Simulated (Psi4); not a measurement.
**Excited-state calculation of B2O2**

System: B2O2 (diboron dioxide), SMILES O=BB=O.
Method: TDA (RPBE)/aug-pcseg-1, RKS (Psi4 1.11).

The geometry comes from this level: GFN2-xTB.

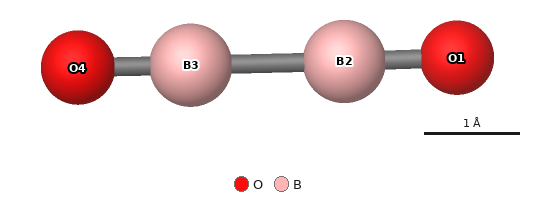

Figure 1. The structure as given in the input (ball-and-stick view, seen at a tilt; atoms are numbered from 1 in the order of the input). Bond lengths as drawn: B–B 1.62 Å and B–O 1.19 Å.

### The input (input.inp)
```python
memory 1.6 GB

molecule mol {
  0 1
  O     -1.38603852     0.85379716     3.40551324
  B     -0.56801388     0.35715824     1.37468127
  B      0.55758259    -0.34576319    -1.38193782
  O      1.39645091    -0.86519221    -3.39825670
  units au
}

set globals {
  basis aug-pcseg-1
  reference rks
  save_jk true
}

from psi4.driver.procrouting.response.scf_response import tdscf_excitations
e_tot, wfn = energy("rpbe", return_wfn=True)
states = tdscf_excitations(wfn, states=6, tda=True)
```

Run on 1 thread of Intel Xeon @ 2.90GHz (Ice Lake), 64 GiB of memory available, shared host.

Launched with:
```bash
psi4 -i input.inp -o input.out -n 1
```

### Output
```
Psi4 1.11 release

   => Loading Basis Set <=

    Name: AUG-PCSEG-1
    Role: ORBITAL
    Keyword: BASIS

         ---------------------------------------------------------
                                   SCF
                              RKS Reference
                        1 Threads,   1525 MiB Core
         ---------------------------------------------------------

  ==> Geometry <==

    Molecular point group: c1
    Full point group: C1

    Geometry (in Bohr), charge = 0, multiplicity = 1:

       Center              X                  Y                   Z               Mass
    ------------   -----------------  -----------------  -----------------  -----------------
         O           -1.386995852450     0.854849056090     3.404843378716    15.994914619570
         B           -0.568971212450     0.358210136090     1.374011408716    11.009305360000
         B            0.556625257550    -0.344711293910    -1.382607681284    11.009305360000
         O            1.395493577550    -0.864140313910    -3.398926561284    15.994914619570

  Running in c1 symmetry.

  Rotational constants: A =  14995.13956  B =      0.11867  C =      0.11867 [cm^-1]
  Rotational constants: A = 449542974.78678  B =   3557.63815  C =   3557.61230 [MHz]
  Nuclear repulsion =   67.367912126486274

  Charge       = 0
  Multiplicity = 1
  Electrons    = 26
  Nalpha       = 13
  Nbeta        = 13

  ==> Algorithm <==

  SCF Algorithm Type is DF.
  DIIS enabled.
  MOM disabled.
  Fractional occupation disabled.
  Guess Type is SAD.
  Energy threshold   = 1.00e-06
  Density threshold  = 1.00e-06
  Integral threshold = 1.00e-12

  ==> Primary Basis <==

  Basis Set: AUG-PCSEG-1
    Blend: AUG-PCSEG-1
    Number of shells: 36
    Number of basis functions: 92
    Number of Cartesian functions: 100
    Spherical Harmonics?: true
    Max angular momentum: 2

  ==> DFT Potential <==

   => LibXC <=

    Version 7.1.2

   => Composite Functional: RPBE <=

    RPBE GGA Exchange-Correlation Functional

    Deriv               =              1
    GGA                 =           TRUE
    Meta                =          FALSE

    Exchange Hybrid     =          FALSE
    MP2 Hybrid          =          FALSE

   => Exchange Functionals <=

    1.0000    XC_GGA_X_RPBE

   => Correlation Functionals <=

    1.0000     XC_GGA_C_PBE

   => LibXC Density Thresholds  <==

    XC_GGA_C_PBE:  1.00E-12
    XC_GGA_X_RPBE:  1.00E-15

   => Molecular Quadrature <=

    Radial Scheme          =       TREUTLER
    Pruning Scheme         =           NONE
    Nuclear Scheme         =       TREUTLER

    Blocking Scheme        =         OCTREE
    BS radius alpha        =              1
    Pruning alpha          =              1
    Radial Points          =             75
    Spherical Points       =            302
    Total Points           =          88320
    Total Blocks           =            739
    Max Points             =            254
    Max Functions          =             91
    Weights Tolerance      =       1.00E-15

   => Loading Basis Set <=

    Name: (AUG-PCSEG-1 AUX)
    Role: JKFIT
    Keyword: DF_BASIS_SCF

  ==> Integral Setup <==

  DFHelper Memory: AOs need 0.022 GiB; user supplied 0.908 GiB.
  SCF_SUBTYPE=INCORE selected. In-core MEM_DF algorithm will be used.
  Using in-core AOs.

  ==> MemDFJK: Density-Fitted J/K Matrices <==

    J tasked:                   Yes
    K tasked:                    No
    wK tasked:                   No
    Memory [MiB]:               929
    Algorithm:                 Core
    Schwarz Cutoff:           1E-12
    Mask sparsity (%):       0.4962
    Fitting Condition:        1E-10

   => Auxiliary Basis Set <=

  Basis Set: (AUG-PCSEG-1 AUX)
    Blend: DEF2-UNIVERSAL-JKFIT
    Number of shells: 100
    Number of basis functions: 304
    Number of Cartesian functions: 364
    Spherical Harmonics?: true
    Max angular momentum: 4

  Cached 100.0% of DFT collocation blocks in 0.210 [GiB].

  Minimum eigenvalue in the overlap matrix is 4.8141637719E-05.
  Reciprocal condition number of the overlap matrix is 7.4662618580E-06.
    Using symmetric orthogonalization.

  ==> Pre-Iterations <==

  SCF Guess: Superposition of Atomic Densities via on-the-fly atomic UHF (no occupation information).

   -------------------------
    Irrep   Nso     Nmo
   -------------------------
     A         92      92
   -------------------------
    Total      92      92
   -------------------------

  ==> Iterations <==

                           Total Energy        Delta E     RMS |[F,P]|

   @DF-RKS iter SAD:  -199.29711610215401   -1.99297e+02   0.00000e+00
   @DF-RKS iter   1:  -199.81624920883030   -5.19133e-01   1.08452e-02 DIIS/ADIIS
   @DF-RKS iter   2:  -197.04907086564836    2.76718e+00   2.79030e-02 DIIS/ADIIS
   @DF-RKS iter   3:  -200.16812089245721   -3.11905e+00   2.67789e-03 DIIS/ADIIS
   @DF-RKS iter   4:  -200.20522246907205   -3.71016e-02   1.00418e-03 DIIS/ADIIS
   @DF-RKS iter   5:  -200.20953843185833   -4.31596e-03   1.77434e-04 DIIS/ADIIS
   @DF-RKS iter   6:  -200.20965629739214   -1.17866e-04   4.12261e-05 DIIS
   @DF-RKS iter   7:  -200.20965849712857   -2.19974e-06   3.21498e-05 DIIS
   @DF-RKS iter   8:  -200.20966206831713   -3.57119e-06   1.80801e-06 DIIS
   @DF-RKS iter   9:  -200.20966208022463   -1.19075e-08   2.54450e-07 DIIS
  Energy and wave function converged.

  ==> Post-Iterations <==

   Electrons on quadrature grid:
      Ntotal   =   25.9999985421 ; deviation = -1.458e-06

    Orbital Energies [Eh]
    ---------------------

    Doubly Occupied:

       1A    -18.806972     2A    -18.806938     3A     -6.587481
       4A     -6.586972     5A     -0.948796     6A     -0.948666
       7A     -0.488984     8A     -0.401348     9A     -0.389385
      10A     -0.369077    11A     -0.369077    12A     -0.348465
      13A     -0.348465

    Virtual:

      14A     -0.118460    15A     -0.118457    16A     -0.020502
      17A     -0.008594    18A      0.018101    19A      0.018102
      20A      0.041601    21A      0.042763    22A      0.044265
      23A      0.044283    24A      0.087923    25A      0.087929
      26A      0.088395    27A      0.088407    28A      0.113482
      29A      0.122923    30A      0.130115    31A      0.130117
      32A      0.130477    33A      0.163660    34A      0.164524
      35A      0.164534    36A      0.173031    37A      0.173031
      38A      0.230771    39A      0.230774    40A      0.235015
      41A      0.235178    42A      0.252681    43A      0.289977
      44A      0.345984    45A      0.435301    46A      0.435472
      47A      0.437667    48A      0.484363    49A      0.485126
      50A      0.485126    51A      0.495722    52A      0.527232
      53A      0.527251    54A      0.550470    55A      0.550470
      56A      0.628172    57A      0.628778    58A      0.634938
      59A      0.727726    60A      0.727741    61A      0.822177
      62A      0.847989    63A      1.039595    64A      1.039739
      65A      1.058453    66A      1.104670    67A      1.147289
      68A      1.147479    69A      1.406182    70A      1.406182
      71A      1.454398    72A      1.494904    73A      1.494920
      74A      1.561656    75A      1.561657    76A      1.754819
      77A      1.763742    78A      1.832806    79A      1.848097
      80A      1.848276    81A      2.187069    82A      2.344752
      83A      2.344755    84A      2.378837    85A      2.378840
      86A      2.626842    87A      2.626893    88A      2.849621
      89A      2.917516    90A      2.917607    91A      3.447824
      92A      3.670379

    Final Occupation by Irrep:
              A
    DOCC [    13 ]
    NA   [    13 ]
    NB   [    13 ]

  @DF-RKS Final Energy:  -200.20966208022463

   => Energetics <=

    Nuclear Repulsion Energy =             67.3679121264862744
    One-Electron Energy =                -406.0542390433193418
    Two-Electron Energy =                 163.7471942649159757
    DFT Exchange-Correlation Energy =     -25.2705294283075332
    Empirical Dispersion Energy =           0.0000000000000000
    VV10 Nonlocal Energy =                  0.0000000000000000
    Total Energy =                       -200.2096620802246321

Computation Completed

Properties will be evaluated at   0.000000,   0.000000,   0.000000 [a0]

Properties computed using the SCF density matrix

 Multipole Moments:

 ------------------------------------------------------------------------------------
     Multipole            Electronic (a.u.)      Nuclear  (a.u.)        Total (a.u.)
 ------------------------------------------------------------------------------------

 L = 1.  Multiply by 2.5417464519 to convert [e a0] to [Debye]
 Dipole X            :         -0.0146445            0.0062520           -0.0083924
 Dipole Y            :          0.0160208           -0.0068359            0.0091850
 Dipole Z            :         -0.0102556            0.0043532           -0.0059024
 Magnitude           :                                                    0.0137708

 ------------------------------------------------------------------------------------

	total time  =          4 seconds =       0.07 minutes

******************************************************************************************
**********                               WARNING                                **********
**********       The names of excited state variables changed between 1.5       **********
**********     and 1.6. For a quick solution, remove the symmetry specifier     **********
**********   from the variable name. For full details, see 'Notes on Psivars'   **********
**********                        in the documentation.                         **********
******************************************************************************************

         ---------------------------------------------------------
                         TDSCF excitation energies
         ---------------------------------------------------------

  ==> Options <==

     Residual threshold  : 1.0000e-04
     Initial guess       : denominators
     Reference           : RHF
     Solver type         : TDA (Davidson)

  ==> Requested Excitations <==

      6 singlet states with A symmetry

  ==> Seeking the lowest 6 singlet states with A symmetry

                         Generalized Davidson Solver

  ==> Options <==

    Max number of iterations        = 60
    Eigenvector tolerance           = 1.0000e-04
    Max number of expansion vectors = 1200

  => Iterations <=
                           Max[D[value]]     Max[|R|]   # vectors
  DavidsonSolver iter   1:   2.56129e-01  2.21863e-02     24
  DavidsonSolver iter   2:   2.87931e-04  2.39425e-04     29
  DavidsonSolver iter   3:   7.14163e-08  9.10421e-05     33      Converged

******************************************************************************************
**********                               WARNING                                **********
**********  Length-gauge rotatory strengths are **NOT** gauge-origin invariant  **********
******************************************************************************************

                                    Excitation Energy         Total Energy        Oscillator Strength             Rotatory Strength
     #   Sym: GS->ES (Trans)        au              eV              au          au (length)    au (velocity)    au (length)    au (velocity)
    ---- -------------------- --------------- --------------- --------------- --------------- --------------- --------------- ---------------
     1        A->A (1 A)       0.23001         6.25879        -199.97966       0.0000          0.0000         -0.0000         -0.0000
     2        A->A (1 A)       0.23532         6.40345        -199.97434       0.0000          0.0000         -0.0000         -0.0000
     3        A->A (1 A)       0.23532         6.40346        -199.97434       0.0000          0.0000         -0.0000         -0.0000
     4        A->A (1 A)       0.25062         6.81967        -199.95904       0.0000          0.0000         -0.0000          0.0000
     5        A->A (1 A)       0.25584         6.96177        -199.95382       0.0000          0.0000          0.0000          0.0000
     6        A->A (1 A)       0.25584         6.96178        -199.95382       0.0000          0.0000          0.0000          0.0000

Contributing excitations
Only contributions with abs(coeff) > 1.00e-01 will be printed:

Excited State    1 (1 A):   0.23001 au   198.10 nm f = 0.0000
  Sums of squares: Xssq =  1.000000e+00
     12a  ->  14a    -0.531615 (28.261%)
     12a  ->  15a    -0.466250 (21.739%)
     13a  ->  14a    -0.466545 (21.766%)
     13a  ->  15a     0.531349 (28.233%)

Excited State    2 (1 A):   0.23532 au   193.62 nm f = 0.0000
  Sums of squares: Xssq =  1.000000e+00
     12a  ->  14a     0.704255 (49.598%)
     13a  ->  15a     0.704426 (49.622%)

Excited State    3 (1 A):   0.23532 au   193.62 nm f = 0.0000
  Sums of squares: Xssq =  1.000000e+00
     12a  ->  15a    -0.704438 (49.623%)
     13a  ->  14a     0.704243 (49.596%)

Excited State    4 (1 A):   0.25062 au   181.80 nm f = 0.0000
  Sums of squares: Xssq =  1.000000e+00
     10a  ->  14a    -0.257649 ( 6.638%)
     10a  ->  15a    -0.658326 (43.339%)
     11a  ->  14a     0.658716 (43.391%)
     11a  ->  15a    -0.257517 ( 6.631%)

Excited State    5 (1 A):   0.25584 au   178.09 nm f = 0.0000
  Sums of squares: Xssq =  1.000000e+00
     10a  ->  14a     0.651978 (42.508%)
     10a  ->  15a    -0.272949 ( 7.450%)
     11a  ->  14a    -0.272692 ( 7.436%)
     11a  ->  15a    -0.652071 (42.520%)

Excited State    6 (1 A):   0.25584 au   178.09 nm f = 0.0000
  Sums of squares: Xssq =  1.000000e+00
     10a  ->  14a     0.272886 ( 7.447%)
     10a  ->  15a     0.652165 (42.532%)
     11a  ->  14a     0.651884 (42.495%)
     11a  ->  15a    -0.272755 ( 7.440%)

******************************************************************************************
**********                               WARNING                                **********
**********       The names of excited state variables changed between 1.5       **********
**********     and 1.6. For a quick solution, remove the symmetry specifier     **********
**********   from the variable name. For full details, see 'Notes on Psivars'   **********
**********                        in the documentation.                         **********
******************************************************************************************

    Psi4 run time: 0:00:09.47
```

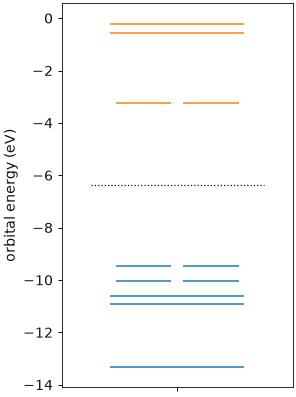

Figure 2. Orbital energies near the frontier; the dotted line parts filled from empty levels, and levels within 0.02 eV of each other stand side by side. Highest filled −9.48 eV, lowest empty −3.22 eV, 6.26 eV apart.

### Results in brief

```json
{"quantity": "outcome", "value": "converged"}
{"quantity": "total energy", "value": "−200.209662 hartree"}
{"quantity": "basis functions", "value": "92"}
{"quantity": "HOMO", "value": "−9.48 eV"}
{"quantity": "LUMO", "value": "−3.22 eV"}
{"quantity": "dipole moment", "value": "0.04 D"}
{"quantity": "lowest excitation", "value": "6.26 eV"}
{"quantity": "wall time", "value": "11 s"}
{"quantity": "peak memory", "value": "0.44 GiB"}
```
